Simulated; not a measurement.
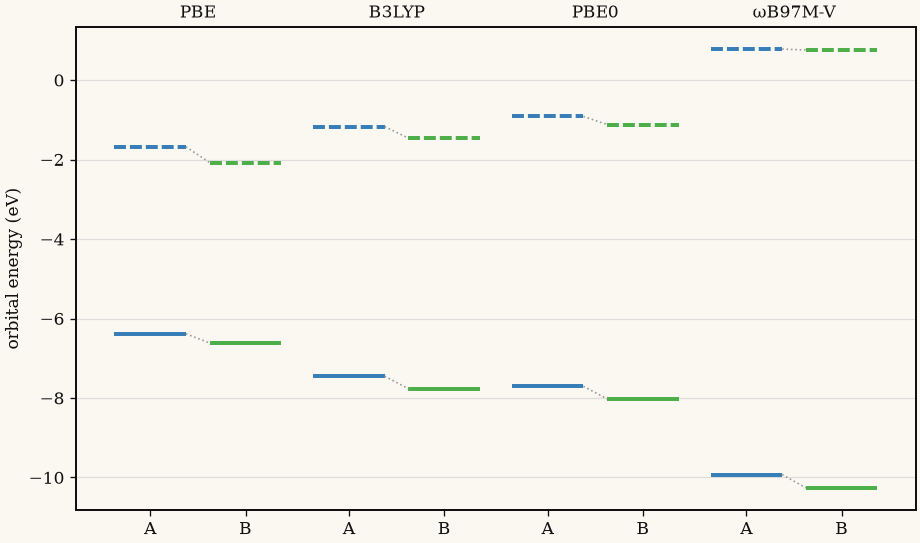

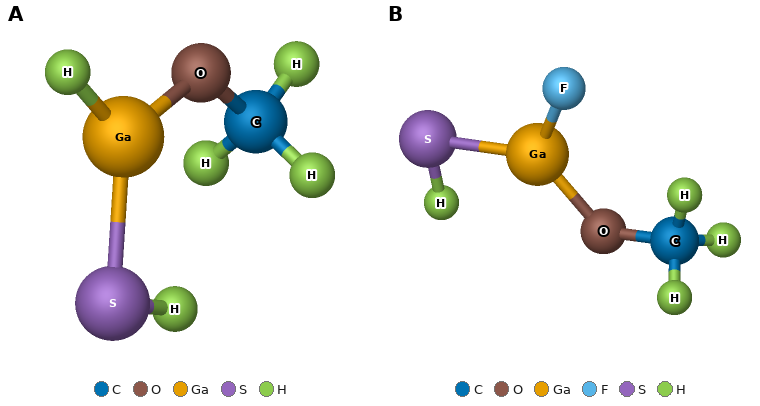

One change: A, CH₅GaOS (SMILES C[O][GaH][SH]), becomes B, CH₄FGaOS (SMILES C[O][Ga]([F])[SH]). H on Ga is replaced by F. HOMO (solid) and LUMO (dashed) computed in def2-TZVPP at PBE0-D4/def2-TZVP geometries, both minima by their frequencies, gas phase. Empty levels above zero depend strongly on the basis.

Q: What does the change do to HOMO and LUMO?

A: PBE: the HOMO falls by 0.23 eV, the LUMO falls by 0.40 eV, and the separation goes from 4.71 to 4.54 eV. B3LYP: the HOMO falls by 0.32 eV, the LUMO falls by 0.29 eV, and the separation goes from 6.28 to 6.31 eV. PBE0: the HOMO falls by 0.32 eV, the LUMO falls by 0.21 eV, and the separation goes from 6.79 to 6.90 eV. ωB97M-V: the HOMO falls by 0.34 eV, the LUMO falls by 0.02 eV, and the separation goes from 10.71 to 11.02 eV.

Q: Do the functionals agree on the effect?

A: They agree on the direction for both levels; the HOMO shift lies between −0.34 and −0.23 eV and the LUMO shift between −0.40 and −0.02 eV, while the separations themselves differ by up to 6.5 eV between functionals.

Note: one conformer of each flexible molecule.
